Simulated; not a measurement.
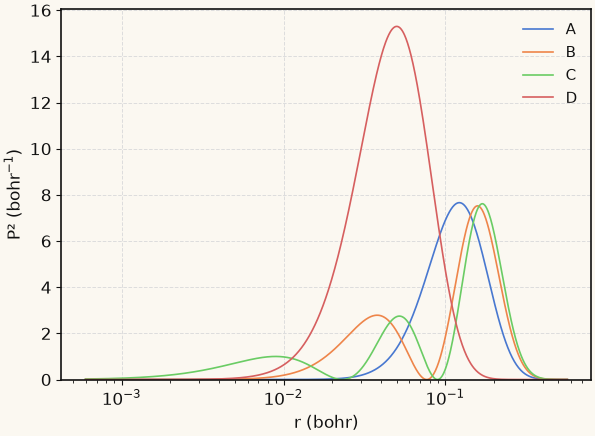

Po⁶⁵⁺ (Z = 84, 19 electrons); electrons: [Ar] 3d1 (high spin). Theory: non-relativistic Kohn-Sham, PBE, spin-polarised, spherical densities, point nucleus (computed with the in-house radial solver).

```
Z 84
configuration [Ar] 3d1
relativity non-relativistic
functional pbe,pbe
spin polarised
nucleus point
```

The plot shows the radial probability densities P² of 2p up, 3p up, 3s up and 3d up.

Which curve belongs to which orbital?

A is 3d up; B is 3p up; C is 3s up; D is 2p up. 2p up: outer maximum at 0.0501 bohr, ⟨r⟩ = 0.0633 bohr, 0 nodes, eigenvalue −18.50 keV; 3d up: outer maximum at 0.122 bohr, ⟨r⟩ = 0.144 bohr, 0 nodes, eigenvalue −7144 eV; 3p up: outer maximum at 0.158 bohr, ⟨r⟩ = 0.168 bohr, 1 node, eigenvalue −7439 eV; 3s up: outer maximum at 0.169 bohr, ⟨r⟩ = 0.178 bohr, 2 nodes, eigenvalue −7623 eV.

The run behind this needed 0.08 s of wall time on one thread (processor not recorded).
